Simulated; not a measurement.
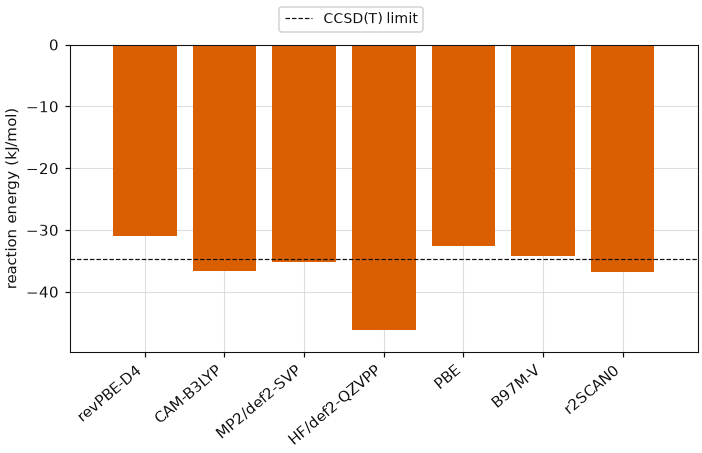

Electronic reaction energy of CH₅FGeS ([CH3][GeH]([F])[SH]) + HBr (Br) → CH₄BrFGe ([CH3][GeH]([F])[Br]) + H₂S (S) (SMILES in brackets) at several levels (functionals in def2-TZVPP unless a basis is named), isolated molecules at PBE0-D4 triple-zeta geometries, minima by their frequencies, no zero-point or thermal terms. The line is frozen-core CCSD(T) at the basis limit (MP2 extrapolated from triple and quadruple zeta, plus CCSD(T) less MP2 in a smaller set). No dispersion term is added to CAM-B3LYP, PBE and r2SCAN0. The distance of MP2/def2-SVP to the limit includes basis error.

Question: What range do the values span, the line included?

Answer: From −46.1 kJ/mol (HF/def2-QZVPP) to −31.0 kJ/mol (revPBE-D4).

Question: Which level comes closest to the line (CCSD(T) limit), and which misses most?

Answer: Closest MP2/def2-SVP (−35.2 kJ/mol), against −34.8 kJ/mol; farthest HF/def2-QZVPP (−46.1 kJ/mol).

Note: no scalar relativity up to krypton; outer-core shells are correlated without core-valence functions, which makes the correlated values less sure.
